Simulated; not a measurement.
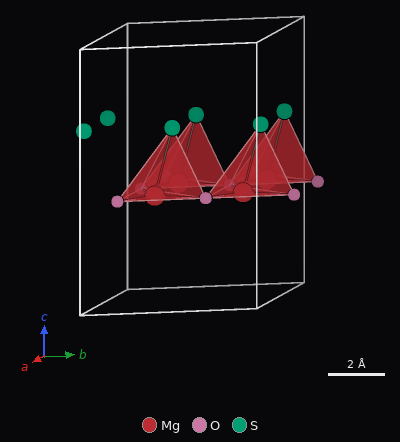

**Figure 1.** The structure as given in the input (polyhedral view of the 2 × 2 repeat of the cell, with the vacuum cut short, seen slightly off an axis; polyhedra are completed across the faces of the cell).

# Single-point calculation of MgSO

- system: MgSO (slab, 3 atoms in the cell)
- method: DFT, PBE, dispersion d3bj, plane waves, PAW, PAW set soft_1

## Input file
```yaml
crystal:
  lattice:
    - [3.2945171183, 0.0, 0.0]
    - [-1.6472585592, 2.8531355176, 0.0]
    - [0.0, 0.0, 15.5]
  atoms:
    - { symbol: Mg, position: [0.3333333333, 0.6666666667, 0.2580645161] }
    - { symbol: O, position: [0.6666666667, 0.3333333333, 0.2580645161] }
    - { symbol: S, position: [0.8333333333, 1.0, 0.4313677773], spin: 2.0 }
basis:
  ecutwfc: 420
kpoints:
  mp_grid: { grid: [9, 9, 1] }
hamiltonian:
  xc: pbe
  pseudopotentials: { kind: paw, paw: { folder: soft_1 } }
  dispersion: d3bj
scf:
  occupations: { method: fixed }
  max_iter: 75
output:
  forces: true
  eigenvalues: true
magnetization:
  spin_polarized: true
efield:
  axis: 3
  dipole_correction: true
  ramp_width: 0.04
```

Run as:
```bash
dft run input.yaml --threads 1 --pin off --max-ram 3072MiB --backend cpu --events-out ev --progress --plain --runs-dir out
```

## Output
```
Error: inconsistent input (scf.occupations.method, magnetization): a σ = 0 step fill (method: fixed, or a smearing width below the step floor) with no hard lock on the total moment puts the same N_el/2 bands in each spin channel, which gives a total moment of zero, but the starting moments sum to +2.0000 μB; make the starting moments (crystal.atoms[].spin / magnetization.per_species / magnetization.initial_magnetization) sum to zero, or set magnetization.spin_locking.lock_magnetization: hard with an even integer magnetization.initial_magnetization, or use a smearing method with a finite width, such as fermi_dirac
```

## What the run reported

- outcome: refused by the program
- hardware: 1 thread of Arm Neoverse V2, 24 GiB of memory available, shared host

## What went wrong

The input was spoiled on purpose: fixed occupations whatever the gap (`scf.occupations`). Fixed occupations are valid only where a gap stays open. The program refused the input: “inconsistent input (scf.occupations.method, magnetization): a σ = 0 step fill (method: fixed, or a smearing width below the step floor) with no hard lock on the total moment puts the same N_el/2 bands in each spin channel, which gives a total moment of zero, but the starting moments sum to +2.0000 μB …”

The run behind this (3 atoms in its input) lasted 0.05 s of wall time on one thread of Arm Neoverse V2. The machine was shared, and the program was a development build.
